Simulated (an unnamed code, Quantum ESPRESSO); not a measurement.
# honeycomb BAs, layer by layer, part 6 of 7

Aim: screening, gap and ionisation potential of honeycomb BAs against the number of layers.

Quantum ESPRESSO 7.5; plane-wave DFT, PBE, GBRV ultrasoft pseudopotentials; geometry by the unnamed code with PAW datasets.

So far. Step 13 (Electrostatic potential, 2 layers): The slope in the vacuum is 0.100 eV/Å for an applied 0.10 V/Å, as it should be. Step 14 (Bands along a path, 2 layers: no field): Along this path the valence top lies near K and the conduction bottom near K.

## Step 16: Relaxation with the unnamed code, 3 layers

Level of this step: plane-wave DFT, PBE-D3(BJ), unnamed-code PAW (unnamed code).

System of this step: honeycomb BAs, 3 layers, AA' stacking. The cell holds 6 atoms: 3 As and 3 B. Cell: a = 3.390 Å, b = 3.390 Å, c = 23.600 Å, α = 90.0°, β = 90.0°, γ = 120.0°. It derives from BAs. Vacuum lies along c.

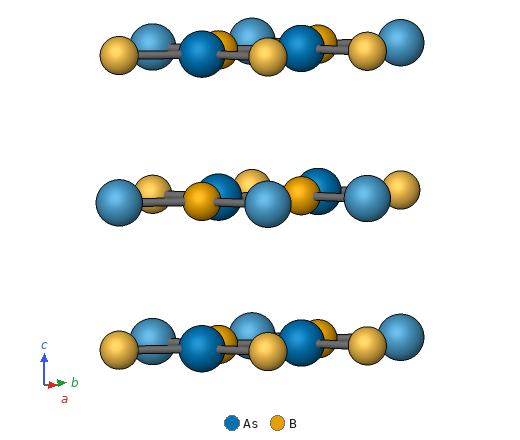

The cell of this step (arsenic blue, boron orange). 1×2×1 cells are drawn. Some periodic images of atoms are drawn too.

Contents of input.yaml:

```yaml
crystal:
  lattice:
    - [3.39, 0.0, 0.0]
    - [-1.695, 2.9358261188, 0.0]
    - [0.0, 0.0, 23.6]
  atoms:
    - { symbol: As, position: [0.6666666667, 0.3333333333, 0.3601694915] }
    - { symbol: B, position: [0.3333333333, 0.6666666667, 0.3601694915] }
    - { symbol: As, position: [0.3333333333, 0.6666666667, 0.5] }
    - { symbol: B, position: [0.6666666667, 0.3333333333, 0.5] }
    - { symbol: As, position: [0.6666666667, 0.3333333333, 0.6398305085] }
    - { symbol: B, position: [0.3333333333, 0.6666666667, 0.6398305085] }
kpoints:
  mp_grid: { grid: [12, 12, 1] }
hamiltonian:
  xc: pbe
  dispersion: d3bj
scf:
  occupations: { method: fermi_dirac, width: 0.05 }
  convergence: { dr2_threshold: 1.0e-08 }
efield:
  axis: 3
  dipole_correction: true
  ramp_position: 0.97
  ramp_width: 0.04
relax:
  f_tol: 0.01
  cell: { fix: [c, alpha, beta] }
output:
  write_potential: true
  write_density: true
  volumetric_format: npy
```

Launch:

```bash
dft run input.yaml --threads 4 --pin off --max-ram 8192MiB --backend cpu --events-out ev --progress --plain --runs-dir out
```

Numbers of over 12 decimals in the logs are rounded to 6 here.

The program printed:

```text
[...]
Crystal: 6 atoms, lattice volume = 234.878 Å³
Basis set: ecut = 420 eV, 4627 PW (Γ), exchange–correlation on 48×48×320 points (8 copies of the dense FFT grid, shifted against one another)
Bands: 33, of which v1, the nominal top of the filled ones, is band 27 counted from 1 (26 counted from 0)
Symmetry: 6 space group operations
k-points: 19 of 144 (time reversal used)
[...]
SCF iter   1: F=—  HF=-15034.900448 eV  |F-HF|=—  |Δ(HF+E_count)|=         —  Δρ=1.76e-3  dr2=1.03e-2  ethr=1.77e-3  p=-0.000 e·Å  D=-2.73e-4 V/Å  ΔV_dip=0.01 eV  dr2_dipole=1.86e-6  V_vac-E_F(+/−)=4.54/4.53 eV  ⟨swp⟩=8.1  Hψ=2912  notcnv=0
[...]
SCF iter   7: F=-15034.901518 eV  HF=-15034.901518 eV  |F-HF|=1.46e-8  |Δ(HF+E_count)|=   1.09e-7  Δρ=1.17e-6  dr2=4.37e-9  ethr=1.85e-11  p=0.000 e·Å  D=4.65e-7 V/Å  ΔV_dip=-0.00 eV  dr2_dipole=1.08e-13  V_vac-E_F(+/−)=4.64/4.64 eV  ⟨swp⟩=9.0  Hψ=4101  notcnv=0
SCF 1 converged in 7 iterations: F = -15034.901518 eV  dr2 = 4.37e-9
[...]
relax step   1: F+E_penalty+E_count = -15034.90151820 eV  Δ(F+E_penalty+E_count) = +0.000e0 eV  max|allowed force component| = 2.347e-1 eV/Å  Δτ_max = 0.0000 Å  P = -0.218 GPa  Ω = 234.878 Å³  fix = [c, alpha, beta]  reactions: c +1.252 GPa  (7 SCF iters, accepted)
Crystal: 6 atoms, lattice volume = 233.511 Å³
Basis set: ecut = 420 eV, 4567 PW (Γ), exchange–correlation on 48×48×320 points (8 copies of the dense FFT grid, shifted against one another)
[...]
SCF iter   8: F=-15035.003139 eV  HF=-15035.003139 eV  |F-HF|=2.53e-8  |Δ(HF+E_count)|=   1.34e-7  Δρ=1.71e-6  dr2=5.35e-9  ethr=1.85e-11  p=0.000 e·Å  D=1.83e-7 V/Å  ΔV_dip=-0.00 eV  dr2_dipole=5.27e-13  V_vac-E_F(+/−)=4.71/4.71 eV  ⟨swp⟩=8.6  Hψ=3754  notcnv=0
SCF 2 converged in 8 iterations: F = -15035.003139 eV  dr2 = 5.35e-9
[...]
relax step   2: F+E_penalty+E_count = -15035.00313941 eV  Δ(F+E_penalty+E_count) = -1.016e-1 eV  max|allowed force component| = 1.398e-1 eV/Å  Δτ_max = 0.1948 Å  P = -0.032 GPa  Ω = 233.511 Å³  energy of the carried Pulay correction = +3.040e-4 eV  fix = [c, alpha, beta]  reactions: c +0.995 GPa  (8 SCF iters, accepted)
Crystal: 6 atoms, lattice volume = 231.886 Å³
[...]
SCF iter  10: F=-15035.065868 eV  HF=-15035.065868 eV  |F-HF|=8.11e-10  |Δ(HF+E_count)|=   1.49e-8  Δρ=9.96e-7  dr2=2.70e-9  ethr=1.85e-11  p=0.000 e·Å  D=1.82e-6 V/Å  ΔV_dip=-0.00 eV  dr2_dipole=1.62e-11  V_vac-E_F(+/−)=4.62/4.62 eV  ⟨swp⟩=8.4  Hψ=3740  notcnv=0
SCF 3 converged in 10 iterations: F = -15035.065868 eV  dr2 = 2.70e-9
[...]
relax step   3: F+E_penalty+E_count = -15035.06586838 eV  Δ(F+E_penalty+E_count) = -6.273e-2 eV  max|allowed force component| = 6.802e-2 eV/Å  Δτ_max = 0.1939 Å  P = +0.281 GPa  Ω = 231.886 Å³  energy of the carried Pulay correction = +6.680e-4 eV  fix = [c, alpha, beta]  reactions: c +0.586 GPa  (10 SCF iters, accepted)
[...]
relax step   4: F+E_penalty+E_count = -15035.09587125 eV  Δ(F+E_penalty+E_count) = -3.000e-2 eV  max|allowed force component| = 4.846e-2 eV/Å  Δτ_max = 0.1912 Å  P = -0.009 GPa  Ω = 232.438 Å³  energy of the carried Pulay correction = +5.442e-4 eV  fix = [c, alpha, beta]  reactions: c +0.230 GPa  (10 SCF iters, accepted)
[...]
relax step   5: F+E_penalty+E_count = -15035.10274729 eV  Δ(F+E_penalty+E_count) = -6.876e-3 eV  max|allowed force component| = 2.095e-2 eV/Å  Δτ_max = 0.1323 Å  P = +0.032 GPa  Ω = 232.097 Å³  energy of the carried Pulay correction = +6.206e-4 eV  fix = [c, alpha, beta]  reactions: c +0.019 GPa  (10 SCF iters, accepted)
[...]
relax step   6: F+E_penalty+E_count = -15035.10313963 eV  Δ(F+E_penalty+E_count) = -3.923e-4 eV  max|allowed force component| = 6.550e-3 eV/Å  Δτ_max = 0.0282 Å  P = -0.018 GPa  Ω = 232.238 Å³  energy of the carried Pulay correction = +5.888e-4 eV  fix = [c, alpha, beta]  reactions: c -0.009 GPa  (8 SCF iters, accepted)
[...]
SCF iter   3: F=-15035.102566 eV  HF=-15035.102566 eV  |F-HF|=9.26e-10  |Δ(HF+E_count)|=   7.54e-8  Δρ=2.34e-6  dr2=8.68e-9  ethr=1.85e-11  p=-0.000 e·Å  D=-1.25e-5 V/Å  ΔV_dip=0.00 eV  dr2_dipole=7.17e-10  V_vac-E_F(+/−)=4.57/4.57 eV  ⟨swp⟩=12.1  Hψ=4165  notcnv=0
SCF 7 converged in 3 iterations: F = -15035.102566 eV  dr2 = 8.68e-9
relax step   7: F+E_penalty+E_count = -15035.10256596 eV  Δ(F+E_penalty+E_count) = +5.737e-4 eV  max|allowed force component| = 6.534e-3 eV/Å  Δτ_max = 0.0000 Å  P = -0.021 GPa  Ω = 232.238 Å³  fix = [c, alpha, beta]  reactions: c -0.010 GPa  stress off target by 2.60e-2 GPa on what of the cell is left free  SCF on the basis re-selected at this cell (its energy is not comparable with the rows above)  (3 SCF iters)
[...]
SCF converged after 3 iterations
Free energy (F): -15035.102566 eV
[...]
Internal energy: -15035.102501 eV  (E = F + TS)
E sigma→0 (E₀):  -15035.102533 eV
Entropy (-TS):   -0.000065 eV (-0.011 meV/atom)
Fermi energy:    0.962056 eV
Dipole field:    D = 0.000021 V/Å  (p = 0.000027 e·Å, saw-weighted, corrected)
Work function:   Φ+ = 4.5718 eV   Φ− = 4.5723 eV
[...]
--- Forces (eV/Å), atoms counted from 1 ---
  atom   1  As    -0.00000000    -0.00000000     0.00653054
  atom   2  B      0.00000000     0.00000000    -0.00517559
  atom   3  As     0.00000000     0.00000000    -0.00104026
  atom   4  B      0.00000000    -0.00000000    -0.00046697
  atom   5  As     0.00000000    -0.00000000    -0.00548590
  atom   6  B      0.00000000     0.00000000     0.00561636
  max |Σ_I F_I| component: 2.18e-5 eV/Å
--- Stress (GPa, compression-positive) ---
       -0.025995       0.000000       0.000000
        0.000000      -0.025995       0.000000
        0.000000       0.000000      -0.010410
  P = ⅓ Tr σ = -0.0208 GPa (-0.208 kbar)
--- Band table (eV; the first three rows and the last of 19) ---
  k-point 0: bands = [... 23 lower, -0.9166, -0.9166, -0.8960, -0.8960, 4.2260, 4.3486, 4.4568, 4.6341, ... 2 higher]
  k-point 1: bands = [... 23 lower, -1.5232, -1.1677, -1.1292, -1.1072, 4.3430, 4.5167, 4.5949, 4.7179, ... 2 higher]
  k-point 2: bands = [... 23 lower, -2.2675, -1.6627, -1.6216, -1.5971, 4.2188, 4.3170, 4.3911, 4.7216, ... 2 higher]
  k-point 18: bands = [... 23 lower, -5.3733, 0.3178, 0.3305, 0.5929, 1.3169, 1.6085, 1.6487, 6.0559, ... 2 higher]
--- Relaxed structure (6 steps of the walk, 6 accepted, 1 SCFs on fresh bases) ---
[...]
cell:  # Å, volume = 232.2383 Å³
    - [3.370898, 0, 0]
    - [-1.685449, 2.919283, 0]
    - [0, 0, 23.6]
  atoms:
    - { symbol: As, position: [0.666667, 0.333333, 0.330485] }
    - { symbol: B, position: [0.333333, 0.666667, 0.330422] }
    - { symbol: As, position: [0.333333, 0.666667, 0.500062] }
    - { symbol: B, position: [0.666667, 0.333333, 0.500061] }
    - { symbol: As, position: [0.666667, 0.333333, 0.669453] }
    - { symbol: B, position: [0.333333, 0.666667, 0.669517] }
```

Run time: 22 s. Hardware: 4 threads of Arm Neoverse V1, shared host; peak memory 0.56 GiB; 85 s of CPU time.

Step by step:

```
step  energy less that of the first step (eV)  largest force component (eV/Å)  pressure (GPa)  volume (Å³)
   1                                   0.0000                          0.2347           -0.22       234.88
   2                                  -0.1016                          0.1398           -0.03       233.51
   3                                  -0.1643                          0.0680            0.28       231.89
   4                                  -0.1944                          0.0485           -0.01       232.44
   5                                  -0.2012                          0.0209            0.03       232.10
   6                                  -0.2016                          0.0066           -0.02       232.24
  7*                                  -0.2010                          0.0065           -0.02       232.24
```

Relaxation steps marked * repeat the geometry before them on a plane-wave basis chosen anew for their cell, so energy and pressure can jump there.

Forces are held to the 6 operations that the run works with; a distortion that breaks them can't arise in this run.

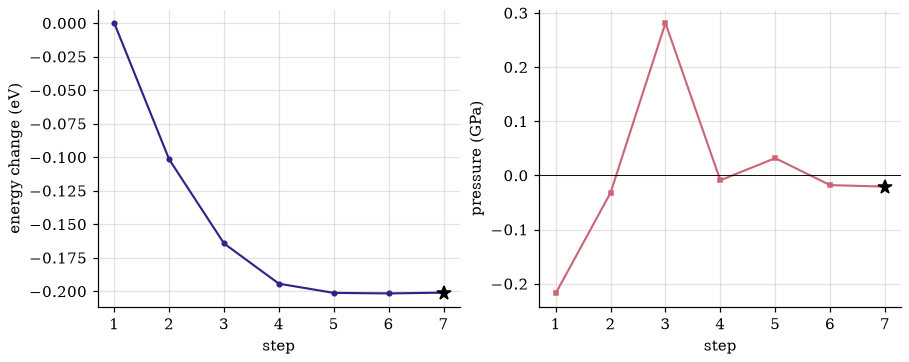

Energy and pressure along the relaxation. Stars mark steps on a basis chosen anew.

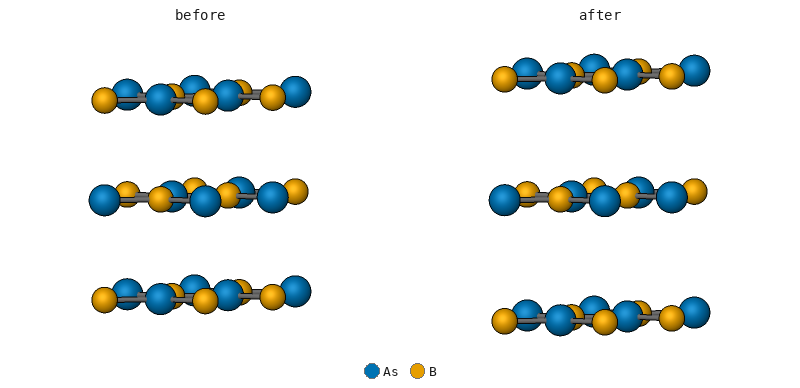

The structure before and after the relaxation, drawn at the same scale.

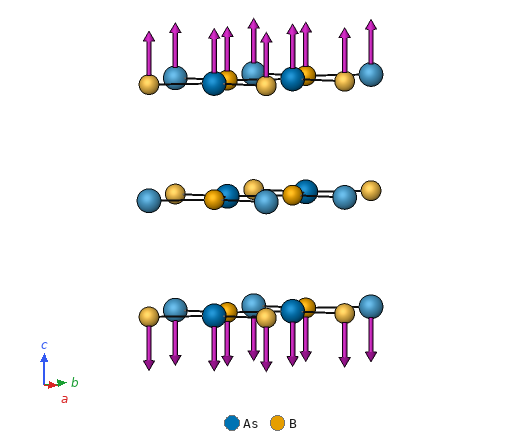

Displacements in the relaxation, exaggerated, measured against the changing cell; the longest in the cell stands for 0.70 Å. 1×2×1 cells are drawn. Some periodic images of atoms are drawn too.

```
cell as run  before  after  change
      a (Å)   3.390  3.371  -0.6 %
      b (Å)   3.390  3.371  -0.6 %
```

The atoms that moved most (Å, along periodic axes as changes of fractional coordinates times the final cell, across vacuum about the mean position):

```
atom     dx     dy      dz  length
  B2  0.000  0.000  -0.702   0.702
  B6  0.000  0.000   0.701   0.701
 As1  0.000  0.000  -0.701   0.701
 As5  0.000  0.000   0.699   0.699
```

Final coordinates:

```xyz
6
Lattice="3.3709 0.0000 0.0000 -1.6854 2.9193 0.0000 0.0000 0.0000 23.6000" Properties=species:S:1:pos:R:3
As    1.6854    0.9731    7.7994
B     0.0000    1.9462    7.7980
As    0.0000    1.9462   11.8015
B     1.6854    0.9731   11.8014
As    1.6854    0.9731   15.7991
B     0.0000    1.9462   15.8006
```

Numbers from this step:

* free energy: -15035.1026 eV
* Fermi energy: 0.9621 eV
* gap by band count: 0.7240 eV
* dipole along the normal: 2.68e-5 e·Å
* vacuum level at the upper face over a Fermi level inside the gap: 4.572 eV
* vacuum level at the lower face over a Fermi level inside the gap: 4.572 eV

## Step 17: SCF with pw.x, 3 layers: no field

Level of this step: plane-wave DFT, PBE, GBRV ultrasoft pseudopotentials (Quantum ESPRESSO 7.5).

Contents of n3.f0.in:

```
&control
  prefix = 'n3.f0'
  outdir = './out'
  pseudo_dir = './pseudo'
  calculation = 'scf'
  tprnfor = .true.
  tefield = .true.
  dipfield = .true.
/
&system
  ibrav = 0
  nat = 6
  ntyp = 2
  ecutwfc = 40
  ecutrho = 200
  occupations = 'smearing'
  smearing = 'fd'
  degauss = 0.004
  edir = 3
  emaxpos = 0.97
  eopreg = 0.04
  eamp = 0.0
  nbnd = 16
/
&electrons
  conv_thr = 1e-09
  mixing_beta = 0.4
  electron_maxstep = 120
  mixing_mode = 'plain'
/
ATOMIC_SPECIES
  As  74.9216  as_pbe_v1.uspp.F.UPF
  B   10.8100  b_pbe_v1.4.uspp.F.UPF
CELL_PARAMETERS angstrom
  3.37089812299699 0.00000000000000 0.00000000000000
  -1.68544906149850 2.91928340808468 -0.00000000000000
  0.00000000000000 -0.00000000000000 23.60000000000000
ATOMIC_POSITIONS crystal
  As  0.666666666667 0.333333333333 0.330484998438
  B   0.333333333333 0.666666666667 0.330422168787
  As  0.333333333333 0.666666666667 0.500062158643
  B   0.666666666667 0.333333333333 0.500060981702
  As  0.666666666667 0.333333333333 0.669452817996
  B   0.333333333333 0.666666666667 0.669516874435
K_POINTS automatic
  12 12 1 0 0 0
```

Launch:

```bash
OMP_NUM_THREADS=1 mpirun -n 4 pw.x -nk 4 -in n3.f0.in > n3.f0.out
```

The program printed:

```text
[banner, memory and clock lines left out]
Program PWSCF v.7.5 starts
[...]
number of electrons       =        24.00
     number of Kohn-Sham states=           16
     kinetic-energy cutoff     =      40.0000  Ry
     charge density cutoff     =     200.0000  Ry
[...]
number of k points=    74  Fermi-Dirac smearing, width (Ry)=  0.0040
[...]
Dense  grid:    74979 G-vectors     FFT dimensions: (  30,  30, 216)
[...]
negative rho (up, down):  8.302E-05 0.000E+00
[...]
Starting wfcs are   24 randomized atomic wfcs
[...]
negative rho (up, down):  1.079E-04 0.000E+00
[...]
estimated scf accuracy    <       0.47320099 Ry
[...]
negative rho (up, down):  1.364E-04 0.000E+00
[...]
estimated scf accuracy    <       0.04576728 Ry
[...]
negative rho (up, down):  1.795E-04 0.000E+00
[...]
estimated scf accuracy    <       0.01291925 Ry
[...]
negative rho (up, down):  1.862E-04 0.000E+00
[...]
estimated scf accuracy    <       0.00045007 Ry
[...]
negative rho (up, down):  1.936E-04 0.000E+00
[...]
estimated scf accuracy    <       0.00015145 Ry
[...]
negative rho (up, down):  1.975E-04 0.000E+00
[...]
estimated scf accuracy    <       0.00003309 Ry
[...]
negative rho (up, down):  1.997E-04 0.000E+00
[...]
estimated scf accuracy    <       0.00000070 Ry
[...]
negative rho (up, down):  2.008E-04 0.000E+00
[...]
estimated scf accuracy    <       0.00000261 Ry
[...]
negative rho (up, down):  2.016E-04 0.000E+00
[...]
estimated scf accuracy    <       0.00000022 Ry
[...]
negative rho (up, down):  2.021E-04 0.000E+00
[...]
estimated scf accuracy    <          6.1E-09 Ry
[...]
negative rho (up, down):  2.025E-04 0.000E+00
[...]
Total length         42.8136 bohr
[...]
estimated scf accuracy    <          5.7E-09 Ry
[...]
negative rho (up, down):  2.029E-04 0.000E+00
[...]
Computed dipole along edir(3) :
        Dipole               -0.0000 Ry au,         -0.0000 Debye
        Dipole field         -0.0000 Ry au,
        Potential amp.        0.0000 Ry
        Total length         42.8136 bohr
[...]
the Fermi energy is     0.0967 ev
!    total energy              =    -139.82401076 Ry
     estimated scf accuracy    <          6.4E-10 Ry
     smearing contrib. (-TS)   =      -0.00000993 Ry
     internal energy E=F+TS    =    -139.82400083 Ry
[...]
one-electron contribution =    -404.99373997 Ry
     hartree contribution      =     208.50238358 Ry
     xc contribution           =    -103.50033352 Ry
     ewald contribution        =     160.16768908 Ry
     electric field correction =       0.00000000 Ry
     convergence has been achieved in  12 iterations
     negative rho (up, down):  2.029E-04 0.000E+00
[...]
Total force =     0.005382     Total SCF correction =     0.000004
[...]
```

This step gave:

- free energy: -1902.4026 eV
- energy at zero smearing: -1902.4025 eV
- Fermi energy: 0.0967 eV
- dipole along the normal: 0 e·Å
- valence top, on the run's zero: -0.2680 eV
- conduction bottom, on the run's zero: 0.4496 eV
- gap by band count: 0.7176 eV

## Step 18: Electrostatic potential, 3 layers

Contents of n3.f0.pot.in:

```
&inputpp
  prefix = 'n3.f0'
  outdir = './out'
  filplot = 'n3.f0.pot.dat'
  plot_num = 11
/
```

Launch:

```bash
OMP_NUM_THREADS=1 mpirun -n 4 pp.x -in n3.f0.pot.in > n3.f0.pot.out
```

Numbers from this step:

```
slope of the potential above                                          : 4.77e-4 eV/Å
upper vacuum line continued to the top atoms, over the valence top    : 4.930 eV
slope of the potential below                                          : -2.79e-4 eV/Å
lower vacuum line continued to the bottom atoms, over the valence top : 4.931 eV
vacuum level at the upper face over the valence top of the mesh       : 4.933 eV
vacuum level at the lower face over the valence top of the mesh       : 4.933 eV
```

## Step 19: SCF with pw.x, 3 layers: field 0.1 V/Å

n3.f1.in, as its differences from the input of step 17:

```diff
@@ -1,3 +1,3 @@
 &control
-  prefix = 'n3.f0'
+  prefix = 'n3.f1'
   outdir = './out'
@@ -21,3 +21,3 @@
   eopreg = 0.04
-  eamp = 0.0
+  eamp = 0.00194469
   nbnd = 16
@@ -29,2 +29,3 @@
   mixing_mode = 'plain'
+  startingpot = 'file'
 /
```

Launch:

```bash
cp -r out/n3.f0.save out/n3.f1.save
OMP_NUM_THREADS=1 mpirun -n 4 pw.x -nk 4 -in n3.f1.in > n3.f1.out
```

The program printed:

```text
[banner, memory and clock lines left out]
Program PWSCF v.7.5 starts
[...]
number of electrons       =        24.00
     number of Kohn-Sham states=           16
     kinetic-energy cutoff     =      40.0000  Ry
     charge density cutoff     =     200.0000  Ry
[...]
number of k points=    74  Fermi-Dirac smearing, width (Ry)=  0.0040
[...]
Dense  grid:    74979 G-vectors     FFT dimensions: (  30,  30, 216)
[...]
The initial density is read from file :
[...]
negative rho (up, down):  2.029E-04 0.000E+00
[...]
Starting wfcs are   24 randomized atomic wfcs
[...]
negative rho (up, down):  2.026E-04 0.000E+00
[...]
estimated scf accuracy    <       0.00549453 Ry
[...]
negative rho (up, down):  2.026E-04 0.000E+00
[...]
estimated scf accuracy    <       0.01124375 Ry
[...]
negative rho (up, down):  2.027E-04 0.000E+00
[...]
estimated scf accuracy    <       0.00002332 Ry
[...]
negative rho (up, down):  2.027E-04 0.000E+00
[...]
estimated scf accuracy    <       0.00000109 Ry
[...]
negative rho (up, down):  2.028E-04 0.000E+00
[...]
estimated scf accuracy    <       0.00000033 Ry
[...]
negative rho (up, down):  2.028E-04 0.000E+00
[...]
estimated scf accuracy    <       0.00000003 Ry
[...]
negative rho (up, down):  2.028E-04 0.000E+00
[...]
estimated scf accuracy    <       0.00000001 Ry
[...]
negative rho (up, down):  2.029E-04 0.000E+00
[...]
estimated scf accuracy    <          1.5E-09 Ry
[...]
negative rho (up, down):  2.029E-04 0.000E+00
[...]
Computed dipole along edir(3) :
        Dipole                0.0952 Ry au,          0.2421 Debye
        Dipole field          0.0008 Ry au,
        E field amplitude [Ha a.u.]:  1.9447E-03
        Potential amp.        0.1011 Ry
        Total length         42.8136 bohr
[...]
the Fermi energy is     0.1110 ev
!    total energy              =    -139.82419559 Ry
     estimated scf accuracy    <          7.6E-10 Ry
     smearing contrib. (-TS)   =      -0.00001134 Ry
     internal energy E=F+TS    =    -139.82418425 Ry
[...]
one-electron contribution =    -404.99318208 Ry
     hartree contribution      =     208.50187461 Ry
     xc contribution           =    -103.50026816 Ry
     ewald contribution        =     160.16768908 Ry
     electric field correction =      -0.00029770 Ry
     convergence has been achieved in   9 iterations
     negative rho (up, down):  2.029E-04 0.000E+00
[...]
Total force =     0.005384     Total SCF correction =     0.000078
[...]
```

This step gave:

```
free energy                          : -1902.4051 eV
energy at zero smearing              : -1902.4050 eV
Fermi energy                         : 0.111 eV
dipole along the normal              : 0.05040 e·Å
valence top, on the run's zero       : -0.2386 eV
conduction bottom, on the run's zero : 0.4500 eV
gap by band count                    : 0.6885 eV
```

## Step 20: Potential by pp.x, 3 layers

Contents of n3.f1.pot.in:

```
&inputpp
  prefix = 'n3.f1'
  outdir = './out'
  filplot = 'n3.f1.pot.dat'
  plot_num = 11
/
```

Launch:

```bash
OMP_NUM_THREADS=1 mpirun -n 4 pp.x -in n3.f1.pot.in > n3.f1.pot.out
```

Read from the output:

- slope of the potential above: 0.1005 eV/Å
- upper vacuum line continued to the top atoms, over the valence top: 4.852 eV
- slope of the potential below: 0.09971 eV/Å
- lower vacuum line continued to the bottom atoms, over the valence top: 4.980 eV

The slope in the vacuum is 0.100 eV/Å for an applied 0.10 V/Å, as it should be.

(Part 6 of 7 ends here.)

[Logs are printed without paths, hosts, clocks, repeated set-up lines and the standing remarks that a program may print on its own settings, such as how far it seeks lower states.]

[Hosts, paths, dates, database ids (printed as entryN), source tags and the programs' standing remarks are cut or masked in the printed files.]

[Maps of the electrostatic potential energy from the unnamed code leave out the sawtooth potential of an applied field or a dipole correction, so their vacuum need not be flat; planar profiles and work functions include it.]
